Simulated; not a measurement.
```xyz
8
charge 0, multiplicity 1
Cl   -2.2243   -0.4209    0.1221
C    -0.8199    0.3130   -0.7301
Ga    0.4916    0.4945    0.7386
Se    2.1629   -1.1068    0.9402
H    -1.1587    1.2527   -1.1622
H    -0.5263   -0.3714   -1.5231
H     0.4199    1.6003    1.8341
H     1.7469   -1.8184   -0.2756
```

What structure does this define?

Formula CH4ClGaSe. As SMILES it reads `Cl[CH2][GaH][SeH]`. Among its groups: C–Cl bond. The point group is C1. Coordination: 1 C tetrahedral; 1 Ga trigonal planar; 1 Se bent.

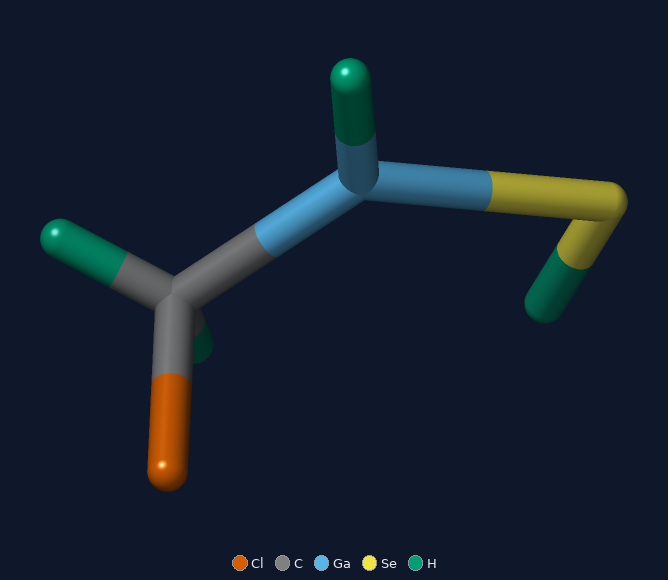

The picture comes from a calculation with the program.

Run time: the r2SCAN-D4/def2-TZVPP single point behind this (8 atoms in its input) took 3 s of wall time on 4 threads of Intel Xeon 6975P-C. The host was shared with other jobs. The program was a development build.
